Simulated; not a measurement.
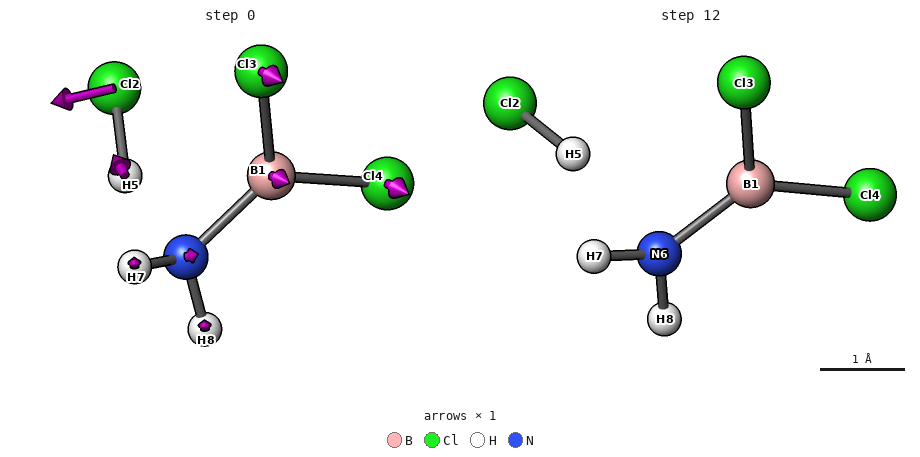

The structure of BNH$_{3}$Cl$_{3}$ (started from a transition state, displaced along its imaginary mode) before (left) and after (right) a relaxation, at one scale. The purple arrows give the displacements, at their true length.

Style: ball-and-stick. Shown at a tilt.

All numbers below come from RKS PBE0-D4/def2-TZVP.

Input
```yaml
crystal:
  periodic: [false, false, false]
  atoms:
    - {symbol: B, position_ang: [-0.261799, 0.182241, -0.774046]}
    - {symbol: Cl, position_ang: [2.049265, 0.513167, 0.860622]}
    - {symbol: Cl, position_ang: [0.452819, -0.792283, -2.035668]}
    - {symbol: Cl, position_ang: [-0.630704, 1.868504, -1.043433]}
    - {symbol: H, position_ang: [0.889680, -0.001428, 0.971502]}
    - {symbol: N, position_ang: [-0.583215, -0.412884, 0.470528]}
    - {symbol: H, position_ang: [-0.657276, -1.419702, 0.498819]}
    - {symbol: H, position_ang: [-1.258870, 0.062285, 1.051576]}
basis:
  gaussian: {orbitals: def2-TZVP}
hamiltonian: {xc: pbe0, dispersion: d4}
relax: {f_tol: 0.005, max_steps: 200}
```

Launched with:
```bash
dft run in.yaml --threads 4 --pin off --events-out ev --progress --plain --max-ram 9574MiB
```

### What changed between the two?

Over 11 accepted moves (12 points after the start) the energy falls by 0.422 eV. The largest force component goes from 2.3 to 0.0036 eV/Å. The line search rejected the trial step at point 11 of the run, counted from 0. The largest move after the best rigid fit is that of Cl2, 0.89 Å. By element the largest moves are Cl 0.89 Å, H 0.39 Å, B 0.33 Å, N 0.18 Å. Among the contacts that change: B1–Cl2 2.850 → 3.921 Å, B1–N6 1.416 → 1.397 Å, Cl2–H5 1.273 → 1.293 Å, B1–Cl3 1.747 → 1.754 Å. Among the angles between lasting bonds that change: B1–N6–H7 117.4° → 121.4°.

Run time: the PBE0-D4/def2-TZVP run behind this (8 atoms in its input) took 43 s of wall time on 4 threads of Arm Neoverse V1. The host was shared, so the time is rough. The program was a development build.
